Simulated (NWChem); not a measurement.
## Run report: C3H8CuF, single-point calculation

System: C3H8CuF.
Method: CAM-B3LYP/6-31G*, RKS, dispersion D3(BJ) (NWChem 7.3.0).

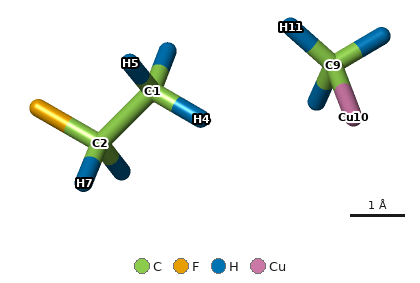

**Figure 1.** The structure as given in the input (stick view, seen at a tilt; atoms are numbered from 1 in the order of the input). Sticks mark near contacts. Bond lengths as drawn: C–C 1.50 Å, C–Cu 1.90 Å, C–F 1.39 Å and C–H 1.09 Å.

## Input file
```
start mymol
memory 2200 mb
geometry units angstrom noautosym nocenter noautoz
  C     -0.443210     0.574050    -0.257620
  C      0.366890    -0.591950     0.237480
  F      1.651790    -0.179250     0.553470
  H     -1.455410     0.244550    -0.505620
  H      0.007090     1.005650    -1.153430
  H     -0.511810     1.350150     0.506780
  H      0.452490    -1.374350    -0.522830
  H     -0.067810    -1.028850     1.141780
  C     -3.752960     1.743590    -1.289450
  Cu    -4.447400     0.859460    -2.822030
  H     -2.844940     2.277910    -1.574480
  H     -3.527070     0.996800    -0.526300
  H     -4.502760     2.445260    -0.919850
end
basis spherical bse
  C library 6-31G*
  F library 6-31G*
  H library 6-31G*
  Cu library 6-31G*
end
dft
  xc xcamb88 1.00 lyp 0.81 vwn_5 0.19 hfexch 1.00
  cam 0.33 cam_alpha 0.19 cam_beta 0.46
  disp vdw 4
  grid fine
  convergence energy 1e-08
  direct
  iterations 100
  mulliken
  print low
end
task dft
```

Hardware: 1 thread of Intel Xeon (Emerald Rapids), 16 GiB of memory available, shared host.

Launched with:
```bash
nwchem mymol.nw > mymol.out
```

## Log
```
Northwest Computational Chemistry Package (NWChem) 7.3.0
             --------------------------------------------------------

           Job information
           ---------------

    nwchem branch   = 7.3.0
    use scalapack   = T
    input           = mymol.nw
    prefix          = mymol.
    data base       = ./mymol.db
    status          = startup
    nproc           =        1

           Memory information
           ------------------

    heap     =     72089600 doubles =      550.0 Mbytes
    stack    =     72089597 doubles =      550.0 Mbytes
    global   =    144179200 doubles =     1100.0 Mbytes (distinct from heap & stack)
    total    =    288358397 doubles =     2200.0 Mbytes
    verify   = yes
    hardfail = no

           Directory information
           ---------------------

  0 permanent = .
  0 scratch   = .

                                NWChem Input Module
                                -------------------

 Scaling coordinates for geometry "geometry" by  1.889725989
 (inverse scale =  0.529177249)

                             Geometry "geometry" -> ""
                             -------------------------

 Output coordinates in angstroms (scale by  1.889725989 to convert to a.u.)

  No.       Tag          Charge          X              Y              Z
 ---- ---------------- ---------- -------------- -------------- --------------
    1 C                    6.0000    -0.44321000     0.57405000    -0.25762000
    2 C                    6.0000     0.36689000    -0.59195000     0.23748000
    3 F                    9.0000     1.65179000    -0.17925000     0.55347000
    4 H                    1.0000    -1.45541000     0.24455000    -0.50562000
    5 H                    1.0000     0.00709000     1.00565000    -1.15343000
    6 H                    1.0000    -0.51181000     1.35015000     0.50678000
    7 H                    1.0000     0.45249000    -1.37435000    -0.52283000
    8 H                    1.0000    -0.06781000    -1.02885000     1.14178000
    9 C                    6.0000    -3.75296000     1.74359000    -1.28945000
   10 Cu                  29.0000    -4.44740000     0.85946000    -2.82203000
   11 H                    1.0000    -2.84494000     2.27791000    -1.57448000
   12 H                    1.0000    -3.52707000     0.99680000    -0.52630000
   13 H                    1.0000    -4.50276000     2.44526000    -0.91985000

      Atomic Mass
      -----------

      C                 12.000000
      F                 18.998400
      H                  1.007825
      Cu                62.929800

 Effective nuclear repulsion energy (a.u.)     252.8652502471

            Nuclear Dipole moment (a.u.)
            ----------------------------
        X                 Y               Z
 ---------------- ---------------- ----------------
  -282.5790229695    74.7997954841  -166.8044689503

            XYZ format geometry
            -------------------
    13
 geometry
 C                    -0.44321000     0.57405000    -0.25762000
 C                     0.36689000    -0.59195000     0.23748000
 F                     1.65179000    -0.17925000     0.55347000
 H                    -1.45541000     0.24455000    -0.50562000
 H                     0.00709000     1.00565000    -1.15343000
 H                    -0.51181000     1.35015000     0.50678000
 H                     0.45249000    -1.37435000    -0.52283000
 H                    -0.06781000    -1.02885000     1.14178000
 C                    -3.75296000     1.74359000    -1.28945000
 Cu                   -4.44740000     0.85946000    -2.82203000
 H                    -2.84494000     2.27791000    -1.57448000
 H                    -3.52707000     0.99680000    -0.52630000
 H                    -4.50276000     2.44526000    -0.91985000

 ==============================================================================
                                internuclear distances
 ------------------------------------------------------------------------------
       center one      |      center two      | atomic units |  angstroms
 ------------------------------------------------------------------------------
    2 C                |   1 C                |     2.84147  |     1.50364
    3 F                |   2 C                |     2.61926  |     1.38605
    4 H                |   1 C                |     2.06545  |     1.09299
    5 H                |   1 C                |     2.06277  |     1.09157
    6 H                |   1 C                |     2.06261  |     1.09149
    7 H                |   2 C                |     2.06798  |     1.09433
    8 H                |   2 C                |     2.06802  |     1.09435
   10 Cu               |   9 C                |     3.59184  |     1.90072
   11 H                |   9 C                |     2.06252  |     1.09144
   12 H                |   9 C                |     2.06242  |     1.09138
   13 H                |   9 C                |     2.06244  |     1.09140
 ------------------------------------------------------------------------------
                         number of included internuclear distances:         11
 ==============================================================================

 ==============================================================================
                                 internuclear angles
 ------------------------------------------------------------------------------
        center 1       |       center 2       |       center 3       |  degrees
 ------------------------------------------------------------------------------
    2 C                |   1 C                |   4 H                |   109.87
    2 C                |   1 C                |   5 H                |   110.77
    2 C                |   1 C                |   6 H                |   110.77
    4 H                |   1 C                |   5 H                |   108.36
    4 H                |   1 C                |   6 H                |   108.36
    5 H                |   1 C                |   6 H                |   108.63
    1 C                |   2 C                |   3 F                |   110.10
    1 C                |   2 C                |   7 H                |   111.58
    1 C                |   2 C                |   8 H                |   111.57
    3 F                |   2 C                |   7 H                |   107.38
    3 F                |   2 C                |   8 H                |   107.38
    7 H                |   2 C                |   8 H                |   108.65
   10 Cu               |   9 C                |  11 H                |   108.73
   10 Cu               |   9 C                |  12 H                |   108.73
   10 Cu               |   9 C                |  13 H                |   108.73
   11 H                |   9 C                |  12 H                |   110.21
   11 H                |   9 C                |  13 H                |   110.20
   12 H                |   9 C                |  13 H                |   110.20
 ------------------------------------------------------------------------------
                            number of included internuclear angles:         18
 ==============================================================================

                      Basis "ao basis" -> "" (spherical)
                      -----
  [basis functions not shown]

 Summary of "ao basis" -> "" (spherical)
 ------------------------------------------------------------------------------
       Tag                 Description            Shells   Functions and Types
 ---------------- ------------------------------  ------  ---------------------
 C                           6-31G*                  6       14   3s2p1d
 F                           6-31G*                  6       14   3s2p1d
 H                           6-31G*                  2        2   2s
 Cu                          6-31G*                 12       34   5s4p2d1f

                                 NWChem DFT Module
                                 -----------------

  int_init: cando_txs set to always be  F
  Caching 1-el integrals
   Time after variat. SCF:      0.6

     ---------------------------------------------
      Total Density - Mulliken Population Analysis
     ---------------------------------------------

    Atom       Charge   Shell Charges
 -----------   ------   -------------------------------------------------------
    1 C    6     6.73   2.00  0.72  2.08  0.68  1.22  0.03
    2 C    6     5.79   2.00  0.69  1.69  0.56  0.78  0.06
    3 F    9     9.51   2.00  0.95  3.42  1.01  2.13  0.01
    4 H    1     0.76   0.46  0.30
    5 H    1     0.77   0.47  0.30
    6 H    1     0.77   0.47  0.30
    7 H    1     0.83   0.49  0.34
    8 H    1     0.83   0.49  0.34
    9 C    6     6.85   2.00  0.70  1.97  0.74  1.41  0.02
   10 Cu  29    28.94   2.00  2.00  6.00  2.00  6.00  0.59  0.05  0.36  0.02  6.68  3.23  0.00
   11 H    1     0.74   0.46  0.28
   12 H    1     0.74   0.46  0.28
   13 H    1     0.74   0.46  0.28
   Time prior to 1st pass:      0.6

           Memory utilization after 1st SCF pass:
           Heap Space remaining (MW):       34.66            34661592
          Stack Space remaining (MW):       72.09            72088708

   convergence    iter        energy       DeltaE   RMS-Dens  Diis-err    time
 ---------------- ----- ----------------- --------- --------- ---------  ------
 d= 0,ls=0.0,diis     1  -1858.9036244726 -2.11D+03  6.48D-02  2.50D+00     5.9
 d= 0,ls=0.5,diis     2  -1841.6087035059  1.73D+01  2.26D-02  1.42D+02    10.8
 d= 0,ls=0.5,diis     3  -1847.5017529700 -5.89D+00  1.44D-02  1.11D+02    15.7
 d= 0,ls=0.5,diis     4  -1851.6292938234 -4.13D+00  1.30D-02  8.03D+01    20.6
 d= 0,ls=0.5,diis     5  -1855.2735761806 -3.64D+00  1.06D-02  4.29D+01    25.5
 d= 0,ls=0.5,diis     6  -1857.3533910045 -2.08D+00  7.29D-03  1.61D+01    30.3
 d= 0,ls=0.5,diis     7  -1858.1494138969 -7.96D-01  6.92D-03  5.77D+00    35.2
 d= 0,ls=0.5,diis     8  -1858.5364563699 -3.87D-01  5.48D-03  1.50D+00    40.1
 d= 0,ls=0.5,diis     9  -1858.7508707760 -2.14D-01  5.20D-03  5.74D-01    45.0
 d= 0,ls=0.5,diis    10  -1858.9261505846 -1.75D-01  4.64D-03  2.54D-01    49.9
 d= 0,ls=0.5,diis    11  -1859.0063554357 -8.02D-02  2.83D-03  2.85D-01    54.8
  Resetting Diis
 d= 0,ls=0.5,diis    12  -1859.0505807621 -4.42D-02  2.35D-03  1.35D-01    59.6
 d= 0,ls=0.5,diis    13  -1859.0782127491 -2.76D-02  1.51D-03  3.09D-02    65.7
 d= 0,ls=0.5,diis    14  -1859.0874740091 -9.26D-03  9.87D-04  6.16D-02    71.7
 d= 0,ls=0.5,diis    15  -1859.0943254268 -6.85D-03  1.67D-03  3.19D-02    77.8
 d= 0,ls=0.5,diis    16  -1859.1017420109 -7.42D-03  1.71D-03  6.66D-03    83.8
 d= 0,ls=0.5,diis    17  -1859.1067346972 -4.99D-03  1.12D-03  2.36D-02    89.9
 d= 0,ls=0.5,diis    18  -1859.1105256104 -3.79D-03  9.03D-04  2.11D-02    96.0
 d= 0,ls=0.5,diis    19  -1859.1135770097 -3.05D-03  9.62D-04  1.48D-02   102.1
 d= 0,ls=0.5,diis    20  -1859.1163671944 -2.79D-03  8.74D-04  9.15D-03   108.2
 d= 0,ls=0.5,diis    21  -1859.1183678026 -2.00D-03  6.10D-04  5.82D-03   114.3
 d= 0,ls=0.5,diis    22  -1859.1194912459 -1.12D-03  5.29D-04  3.92D-03   120.5
 d= 0,ls=0.5,diis    23  -1859.1203230913 -8.32D-04  5.17D-04  1.51D-03   126.5
 d= 0,ls=0.5,diis    24  -1859.1208998041 -5.77D-04  4.40D-04  5.51D-04   132.6
 d= 0,ls=0.5,diis    25  -1859.1212448048 -3.45D-04  3.09D-04  2.60D-04   138.7
 d= 0,ls=0.5,diis    26  -1859.1214186074 -1.74D-04  2.07D-04  1.30D-04   144.8
 d= 0,ls=0.5,diis    27  -1859.1214941605 -7.56D-05  1.54D-04  1.60D-04   150.8
 d= 0,ls=0.5,diis    28  -1859.1215398186 -4.57D-05  9.59D-05  2.18D-05   156.9
 d= 0,ls=0.5,diis    29  -1859.1215560253 -1.62D-05  7.60D-05  3.64D-05   163.0
 d= 0,ls=0.5,diis    30  -1859.1215679105 -1.19D-05  5.61D-05  5.91D-06   169.1
 d= 0,ls=0.5,diis    31  -1859.1215734776 -5.57D-06  3.92D-05  2.83D-06   175.1
 d= 0,ls=0.5,diis    32  -1859.1215761170 -2.64D-06  2.68D-05  1.41D-06   181.2
 d= 0,ls=0.5,diis    33  -1859.1215773732 -1.26D-06  1.84D-05  7.39D-07   187.2
 d= 0,ls=0.5,diis    34  -1859.1215779779 -6.05D-07  1.25D-05  3.87D-07   193.2
 d= 0,ls=0.5,diis    35  -1859.1215782654 -2.88D-07  9.02D-06  1.83D-07   199.4
 d= 0,ls=0.5,diis    36  -1859.1215784106 -1.45D-07  6.44D-06  9.36D-08   205.5
 d= 0,ls=0.5,diis    37  -1859.1215784811 -7.05D-08  4.47D-06  4.79D-08   211.6
 d= 0,ls=0.5,diis    38  -1859.1215785139 -3.28D-08  3.06D-06  2.37D-08   217.6
 d= 0,ls=0.5,diis    39  -1859.1215785286 -1.48D-08  1.96D-06  1.11D-08   223.7
 d= 0,ls=0.5,diis    40  -1859.1215785348 -6.18D-09  1.27D-06  4.72D-09   229.8

         Total DFT energy =    -1859.121578537449
      One electron energy =    -3089.746014618694
           Coulomb energy =     1074.782164955459
    Exchange-Corr. energy =      -97.017577952774
 Nuclear repulsion energy =      252.865250247107

    Dispersion correction =       -0.005401168548

 Numeric. integr. density =       64.000017669481

     Total iterative time =    235.2s

     ---------------------------------------------
      Total Density - Mulliken Population Analysis
     ---------------------------------------------

    Atom       Charge   Shell Charges
 -----------   ------   -------------------------------------------------------
    1 C    6     6.48   2.00  0.66  2.16  0.63  1.00  0.03
    2 C    6     5.91   2.00  0.68  2.01  0.49  0.66  0.07
    3 F    9     9.35   2.00  0.92  3.31  1.04  2.06  0.02
    4 H    1     0.84   0.52  0.32
    5 H    1     0.84   0.52  0.32
    6 H    1     0.84   0.52  0.32
    7 H    1     0.87   0.53  0.34
    8 H    1     0.87   0.53  0.34
    9 C    6     6.71   2.00  0.65  2.08  0.70  1.25  0.03
   10 Cu  29    28.77   2.00  2.00  6.00  2.00  5.99  0.65  0.06  0.57  0.03  6.20  3.27  0.00
   11 H    1     0.84   0.51  0.32
   12 H    1     0.84   0.52  0.33
   13 H    1     0.84   0.51  0.32

     -------------------------------------------
      Total Density - Lowdin Population Analysis
     -------------------------------------------

    Atom       Charge   Shell Charges
 -----------   ------   -------------------------------------------------------
    1 C    6     6.39   1.99  0.55  1.95  0.43  1.40  0.07
    2 C    6     6.05   1.99  0.53  1.81  0.42  1.15  0.16
    3 F    9     9.19   1.99  0.92  3.20  0.84  2.21  0.03
    4 H    1     0.86   0.49  0.37
    5 H    1     0.86   0.49  0.37
    6 H    1     0.86   0.49  0.37
    7 H    1     0.89   0.51  0.38
    8 H    1     0.89   0.51  0.38
    9 C    6     6.57   1.99  0.57  1.89  0.47  1.60  0.05
   10 Cu  29    28.88   2.00  2.00  5.99  1.98  5.95  0.62  0.17  0.53  0.12  6.06  3.45  0.00
   11 H    1     0.85   0.48  0.37
   12 H    1     0.86   0.48  0.37
   13 H    1     0.85   0.48  0.37

 Task  times  cpu:      235.8s     wall:      235.8s
 Total times  cpu:      235.9s     wall:      235.9s
```

## Key numbers

| quantity | value |
| --- | --- |
| outcome | converged |
| total energy | −1859.121579 hartree |
| dispersion energy | −0.005401 hartree |
| wall time | 3.9 min |
| peak memory | 0.13 GiB |
